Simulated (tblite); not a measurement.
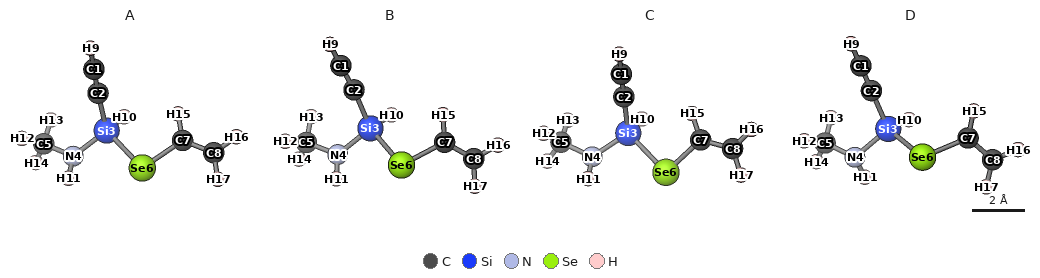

4 geometries from one relaxation of C$_{5}$H$_{9}$NSeSi, in shuffled order. The picture is a ball-and-stick view, seen at a tilt.

These are results of tblite 0.8.0, GFN2-xTB geometry optimisation, gas phase, not measurements. 

### Put them in the order of the run, from the start to the converged end.

D, B, A, C. They are steps 0, 46, 102, 201, at +14.1 kcal/mol, +1.59 kcal/mol, +0.52 kcal/mol relative to the last. The atom that moves furthest after the best rigid fit is H9 (1.26 Å). Largest moves by element: H 1.26 Å, Se 1.12 Å, C 0.90 Å, Si 0.41 Å, N 0.27 Å. Near-neighbour distances that change, for instance: Si3–N4 1.756 → 1.707 Å, C2–Si3 1.815 → 1.862 Å, N4–H11 1.047 → 1.009 Å, Si3–Se6 2.266 → 2.298 Å. Bond angles that change, for instance: Si3–Se6–C7 106.9° → 96.1°, Si3–N4–H11 109.5° → 119.3°, Se6–C7–H15 121.9° → 113.9°. Among other motions, groups turn about Se6–C7 by about 50°, Si3–Se6 by about 35°. After 201 geometry steps the energy has fallen by 14.1 kcal/mol.

Timing: the GFN2-xTB geometry optimisation behind this (17 atoms in its input) took 2.7 s (wall time) on one thread of Arm Neoverse N1, with a peak memory of 0.18 GiB. The host was shared, so the time is rough.
